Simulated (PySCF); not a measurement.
GaH2(NCS) (CH$_{2}$GaNS).

Computed with PySCF, PBE0/def2-TZVP, geometry: GFN2-xTB. No frequency check shows the geometry to be a minimum. GFN2-xTB bond lengths at metals and heavier atoms can be off by up to 0.1 Å and shapes distorted, which carries into these values.

Input script:

```python
import numpy as np
from pyscf import gto, scf, dft
from pyscf.scf import atom_ks, atom_hf
from scipy.linalg import block_diag

def solve(mol, dm0=None, hcore=None):
    mf = (dft.UKS if mol.spin else dft.RKS)(mol, xc='pbe0')
    mf.grids.level = 3
    mf = mf.density_fit(auxbasis='def2-universal-jkfit')
    mf.conv_tol, mf.max_cycle = 1e-8, 80
    if hcore is not None:
        mf.get_hcore = lambda *args: hcore
    mf.kernel(dm0)
    if not mf.converged:
        mf = mf.newton().run(mf.mo_coeff, mf.mo_occ, max_cycle=30)
    assert mf.converged, 'SCF not converged'
    return mf

mol = gto.M(atom='''
Ga    -1.65861    -0.00153    -0.00207
H     -2.33638    -1.38966    -0.01335
H     -2.35182     1.37915    -0.01491
N      0.16699     0.01093     0.01942
C      1.36917     0.00428     0.00736
S      2.92008    -0.00278    -0.00548
''', basis='def2-tzvp', charge=0, spin=0, verbose=4)
mf = solve(mol)
mf.analyze()
# spherically averaged free atoms, for the promolecule
atm = atom_ks.get_atm_nrks(mol, xc='pbe0')
pro = block_diag(*[(atm[a[0]][2] * atm[a[0]][3]) @ atm[a[0]][2].T for a in mol._atom])
np.savez('result.npz', e=mf.e_tot, c=mf.mo_coeff, occ=mf.mo_occ, eps=mf.mo_energy, pro=pro, dip=mf.dip_moment(verbose=0), s2=mf.spin_square()[0])
```

Launched as:

```sh
OMP_NUM_THREADS=1 python input.py
```

The run took 19 s on 1 thread of Arm Neoverse V2, on a shared host, peak memory 0.59 GiB.

Partitions, critical points and surface values were worked out afterwards from this run's density.

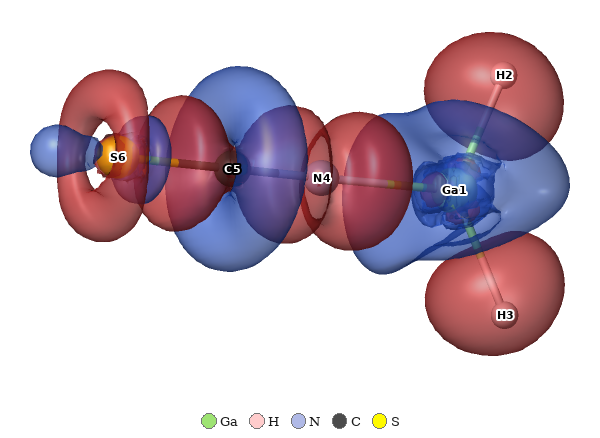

Deformation density (molecule less spherical, spin-averaged free atoms at the same positions), surfaces at ±0.04 e/Å³; red: gain, blue: loss.

Describe the bonding that the map shows.

Answer. N4–C5: +0.79 e/Å³ at the bond critical point (bond length 1.20 Å, Mayer order 2.0). Ga1–H2 and Ga1–H3: +0.25 e/Å³ at the bond critical point (bond length 1.54 Å, Mayer order 0.9). C5–S6: +0.12 e/Å³ at the bond critical point (bond length 1.55 Å, Mayer order 2.1). Ga1–N4: +0.07 e/Å³ at the bond critical point (bond length 1.83 Å, Mayer order 1.0); up to 0.6 Å beside the axis the gain reaches +0.31 e/Å³. In all, 1.5 electrons gather in the regions of gain relative to the promolecule. A small or negative value marks a very polar bond, one between electron-rich atoms, whose free-atom densities already overlap strongly, a long bond to a heavier atom, or a closed-shell contact such as a hydrogen bond.

Where do the Hirshfeld charges lie?

Answer. The highest Hirshfeld charge is on Ga1 (+0.52 e), the lowest on N4 (−0.26 e).
